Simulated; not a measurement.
**LaAl2N3: one candidate of a structure search**

Where does this trial cell of LaAl2N3 go when cell and atoms are let free?

Computed with an electronic-structure code (DFT PBE, scalar-relativistic, plane waves, PAW, unless a step's input says otherwise).

2 further runs of the same task are left out: 1 that didn't finish, 1 set aside as unsound or not needed.

### Step 1. The system as given

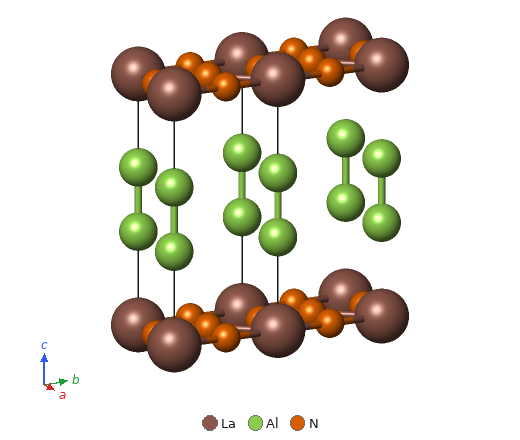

The starting structure, seen slightly off an axis (lanthanum brown, aluminium green, nitrogen orange). 1×2×1 cells are drawn. Atoms on the faces are drawn again on the opposite ones.

Structure file:

```cif
data_structure
_symmetry_space_group_name_H-M 'P6/mmm'
_symmetry_Int_Tables_number 191
_cell_length_a 4.0133
_cell_length_b 4.0133
_cell_length_c 7.0196
_cell_angle_alpha 90.000
_cell_angle_beta 90.000
_cell_angle_gamma 120.000
_cell_volume 97.91
loop_
_atom_site_label
_atom_site_type_symbol
_atom_site_symmetry_multiplicity
_atom_site_Wyckoff_symbol
_atom_site_fract_x
_atom_site_fract_y
_atom_site_fract_z
_atom_site_occupancy
La1 La 1 a 0.00000 0.00000 0.00000 1
Al1 Al 2 e 0.00000 0.00000 0.37222 1
N1 N 3 f 0.50000 0.00000 0.00000 1
```

The cell is invented: random cell by space group and Wyckoff sites (P6/mmm, No. 191). Lengths come from tabulated atomic sizes and are only a guess.

### Step 2. Probe: one point on a coarse mesh

File input.yaml:

```yaml
crystal:
  lattice:
    - [4.01329435, 0.0, 0.0]
    - [-2.00664718, 3.47561486, 0.0]
    - [0.0, 0.0, 7.01962885]
  atoms:
    - { symbol: La, position: [0.0, 0.0, 0.0] }
    - { symbol: Al, position: [0.0, 0.0, 0.37222111] }
    - { symbol: Al, position: [0.0, 0.0, 0.62777889] }
    - { symbol: "N", position: [0.5, 0.0, 0.0] }
    - { symbol: "N", position: [0.0, 0.5, 0.0] }
    - { symbol: "N", position: [0.5, 0.5, 0.0] }
basis:
  ecutwfc: 420
kpoints:
  mp_grid: { grid: [6, 6, 4] }
hamiltonian:
  xc: pbe
scf:
  occupations: { method: gaussian, width: 0.1 }
  lower_state_search: "off"
output:
  forces: true
  stress: true
  eigenvalues: true
```

Launch:

```sh
> dft run input.yaml --threads 1 --pin off --max-ram 2560MiB --backend cpu --events-out ev --progress --plain --runs-dir out
```

Log, cut to the lines that bear on the results:

```text
[...]
SCF converged after 9 iterations
Free energy (F): -8457.512849 eV
[...]
E sigma→0 (E₀):  -8457.502900 eV
Entropy (-TS):   -0.019897 eV (-3.316 meV/atom)
Fermi energy:    7.461678 eV
[...]
--- Forces (eV/Å), atoms counted from 1 ---
  atom   1  La     0.00000000     0.00000000     0.00000000
  atom   2  Al    -0.00000000     0.00000000   -13.25150558
  atom   3  Al     0.00000000    -0.00000000    13.25150558
  atom   4  N      0.00000000    -0.00000000     0.00000000
  atom   5  N     -0.00000000     0.00000000     0.00000000
  atom   6  N     -0.00000000     0.00000000     0.00000000
[...]
--- Stress (GPa, compression-positive) ---
       34.598406       0.000000       0.000000
        0.000000      34.598406       0.000000
        0.000000       0.000000      65.600521
  P = ⅓ Tr σ = 44.9324 GPa (449.324 kbar)
--- Band table (eV; the first three rows and the last of 21) ---
  k-point 0: bands = ["-23.6332", "-9.6577", "-9.6577", "-8.6318", "-7.7106", "-5.4628", "-5.4628", "-1.1197", "-0.0590", "3.5640", "6.1053", "6.1837", "6.3551", "6.3551", "6.7373", "8.8021", "8.8021", "9.6667", "9.6667", "10.3030", "10.3030", "12.0284"]
[...]
```

Run time: 2.4 s. Hardware: 1 thread of Intel Xeon Platinum 8488C (Sapphire Rapids), shared host; peak memory 0.43 GiB.

The probe gives pressure 44.9 GPa, largest force 13.25 eV/Å, gap on this mesh none (metal). A cheap, loose relaxation comes first.

(Continued in part 2 of 4.)
